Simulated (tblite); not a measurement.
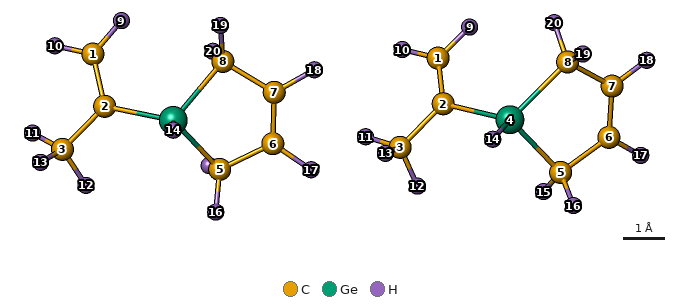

Two geometries of C7H12Ge, drawn at one scale. One is the start of a relaxation, the other its converged end. Style: ball-and-stick. Shown face on.

These are results of tblite 0.8.0, GFN2-xTB geometry optimisation, gas phase, not measurements. 

Which one is relaxed?

Answer. The right one is the relaxed one. H20 moves most after the best rigid fit: 1.46 Å. By element the largest moves are H 1.46 Å, C 0.64 Å, Ge 0.09 Å. Near-neighbour distances that change, for instance: C2–Ge4 1.893 → 1.978 Å, Ge4–C5 1.933 → 1.995 Å, C7–H18 1.140 → 1.082 Å, C6–C7 1.272 → 1.323 Å. Among the angles between lasting bonds that change: C2–Ge4–C8 106.8° → 116.6°, C2–Ge4–H14 117.0° → 108.6°, C3–C2–Ge4 123.6° → 115.6°. Among other motions, torsion angles change about Ge4–C8 by about 45°, Ge4–C5 by about 45°, C7–C8 by about 40°. Over 141 geometry steps the energy falls by 76.8 kJ/mol. The run took 2.3 s on 1 thread of Intel(R) Xeon(R) Processor @ 2.70GHz (shared host).
